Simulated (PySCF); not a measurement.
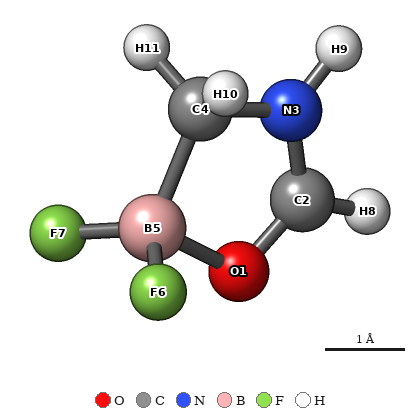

*The input geometry (ball-and-stick view, seen at a tilt; atoms are numbered from 1 in the order of the input).*

# C₂H₄BF₂NO: excited-state calculation

C₂H₄BF₂NO, computed with TDDFT CAM-B3LYP/def2-SVPD, vertical, gas phase, core orbitals frozen in the response (PySCF 2.14.0).

The geometry comes from this level: GFN2-xTB. It belongs to a series of runs on one base structure; here: H on C replaced by NHCHO.

**Input file**
```
{"job": {"kind": "uv", "xc": "CAM-B3LYP", "basis": "def2-SVPD", "nstates": 8, "ntriplets": 3}, "charge": 0, "multiplicity": 1}
O      0.451638    -0.073953     1.447323
C      1.300199     0.060307     0.547121
N      0.912305     0.123884    -0.700370
C     -0.529429     0.021962    -0.846690
B     -1.026814    -0.135610     0.727570
F     -1.737102     0.907193     1.225374
F     -1.562303    -1.337403     1.056697
H      2.356753     0.125569     0.799404
H      1.535647     0.233390    -1.485833
H     -0.915719     0.918064    -1.332462
H     -0.779751    -0.840733    -1.464099
```

The first line tells a small driver script what to run in PySCF; the rest is the geometry in Å.

Command:
```bash
OMP_NUM_THREADS=1 python <driver script> task.json out
```

**Output**
```
coarse grid: 10064 points
cycle   1  E = -432.6215044967  dE =  1.276e+00  |g| = 9.032e-01  |ddm| = 5.443e+00
cycle   2  E = -432.4997679909  dE =  1.217e-01  |g| = 1.285e+00  |ddm| = 2.244e+00
cycle   3  E = -432.7793044896  dE = -2.795e-01  |g| = 1.467e-01  |ddm| = 1.156e+00
cycle   4  E = -432.7825086579  dE = -3.204e-03  |g| = 6.852e-02  |ddm| = 1.801e-01
cycle   5  E = -432.7833618355  dE = -8.532e-04  |g| = 8.064e-03  |ddm| = 7.085e-02
cycle   6  E = -432.7833751816  dE = -1.335e-05  |g| = 2.788e-03  |ddm| = 1.508e-02
cycle   7  E = -432.7833770310  dE = -1.849e-06  |g| = 5.253e-04  |ddm| = 4.484e-03
final grid: 100520 points
cycle   8  E = -432.8460017159  dE = -4.641e-05  |g| = 3.960e-03  |ddm| = 8.918e-02
cycle   9  E = -432.8460005509  dE =  1.165e-06  |g| = 4.938e-03  |ddm| = 1.015e-02
cycle  10  E = -432.8460050805  dE = -4.530e-06  |g| = 7.508e-04  |ddm| = 4.415e-03
cycle  11  E = -432.8460051787  dE = -9.814e-08  |g| = 3.133e-04  |ddm| = 1.001e-03
cycle  12  E = -432.8460051980  dE = -1.933e-08  |g| = 7.014e-05  |ddm| = 3.750e-04
cycle  13  E = -432.8460051989  dE = -9.394e-10  |g| = 1.800e-05  |ddm| = 9.796e-05
```

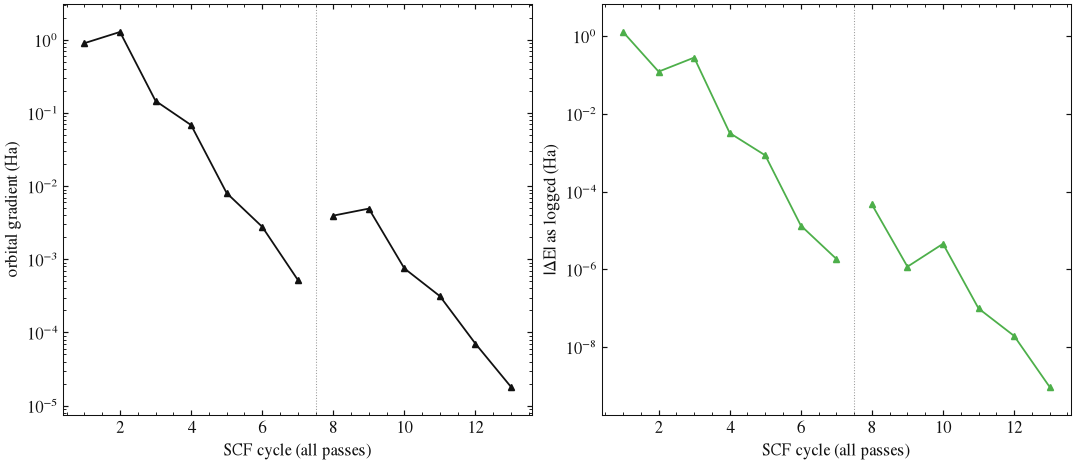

*Convergence of the self-consistent field: orbital gradient and size of the energy change against the SCF cycle. The dotted line marks the change from a coarse to the final integration grid.*

The first 7 cycles use a coarse grid, the final grid takes over at cycle 8, and the field converges after 13 cycles in all.

```
converged SCF energy = -432.8460051989

Static polarisability (au): isotropic 47.111, principal 37.993 51.103 52.236

Singlet excitations
state   eV       nm        f      main configurations
  1   6.4441    192.4   0.00105   H->L 0.92
  2   7.2147    171.8   0.15611   H-1->L 0.94
  3   7.5701    163.8   0.00107   H-1->L+1 0.94
  4   7.9290    156.4   0.00019   H-3->L 0.81
  5   8.0648    153.7   0.04061   H->L+1 0.90
  6   8.9467    138.6   0.01741   H-1->L+2 0.74, H-1->L+3 0.11
  7   8.9537    138.5   0.03133   H->L+2 0.79
  8   9.0583    136.9   0.00430   H-1->L+3 0.80, H-1->L+2 0.11

Triplet excitations (Tamm-Dancoff, eV): 5.0937 6.2300 7.3825
```

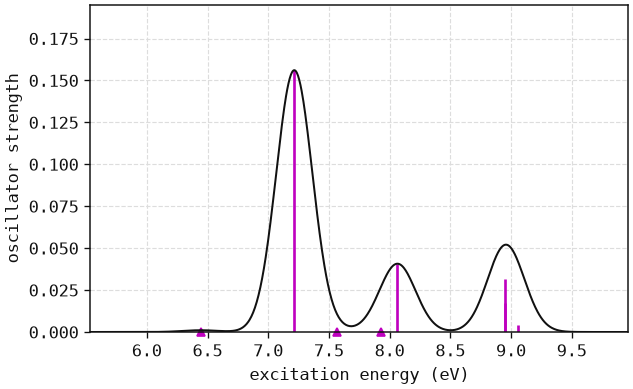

*Computed excitations as sticks (degenerate states added up, dark ones marked on the axis), with a Gaussian envelope of 0.35 eV full width at half maximum, scaled to the tallest.*

Of the 8 states the lowest lies at 6.44 eV (f = 0.001); the strongest line is at 7.21 eV, or 172 nm (f = 0.156).

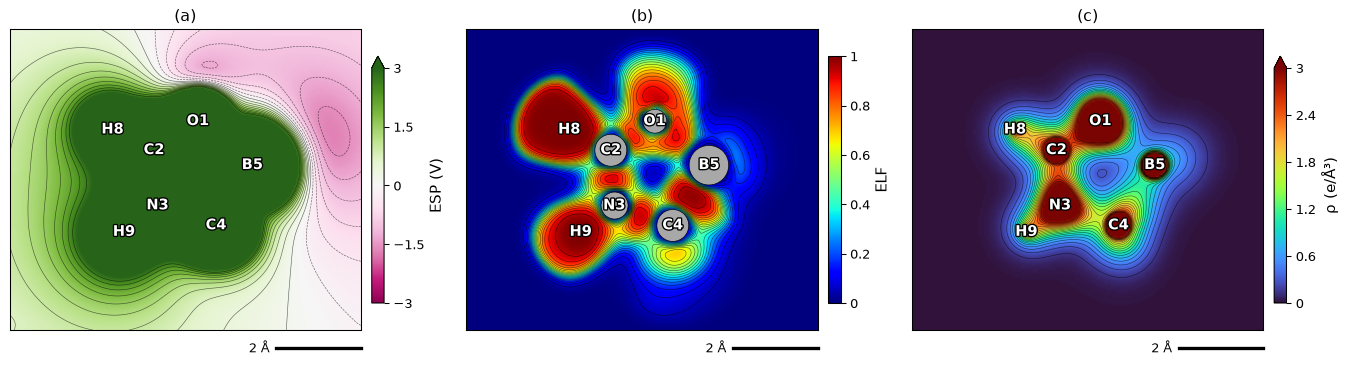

*(a) electrostatic potential; (b) ELF; (c) electron density on the plane of atoms O1, B5 and C4. Grey discs, where drawn, cover atomic cores.*

Atoms in the plane: O, C, N, B and H. C–O (1.24 Å): ρ is about 3.1 e/Å³ halfway; the ELF peaks at about 0.90 between the atoms (a double or triple bond). N–H (1.01 Å): ρ is about 2.9 e/Å³ halfway, with its minimum of 2.3 e/Å³ about 0.8 Å from N; the ELF climbs to about 1 towards the hydrogen, as it does in any bond to H; a covalent bond by its length.

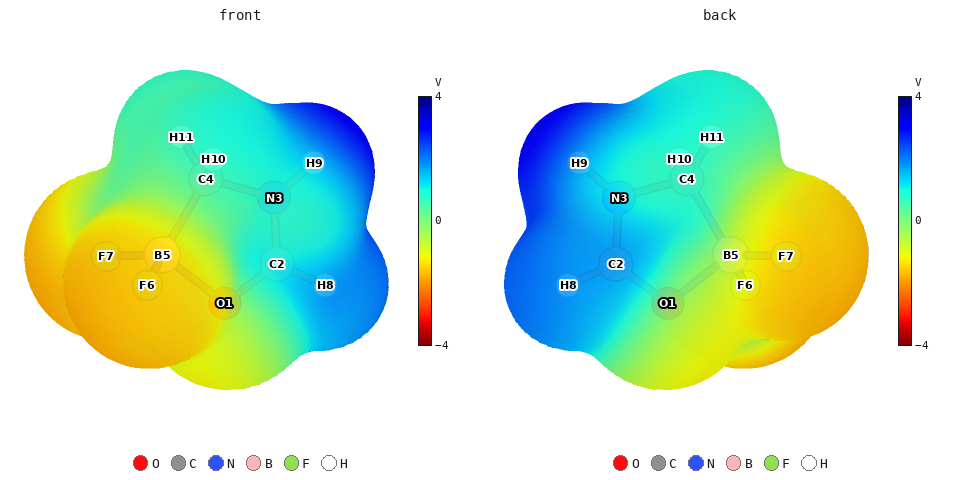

*The molecular electrostatic potential painted on the density surface at 0.002 e/bohr³, seen at a tilt and from behind; the colour scale runs from red (negative) to blue (positive).*

**Summary**

```tsv
quantity	value
outcome	converged
total energy	−432.846005 hartree
HOMO	−10.23 eV
LUMO	0.10 eV
dipole moment	7.26 D
mean polarisability	47.11 a.u.
lowest singlet excitation	6.44 eV
hardware	1 CPU thread, shared host
wall time	35 s
peak memory	0.76 GiB
```

Hardware used: one thread of Arm Neoverse V1. The machine was shared with other jobs.
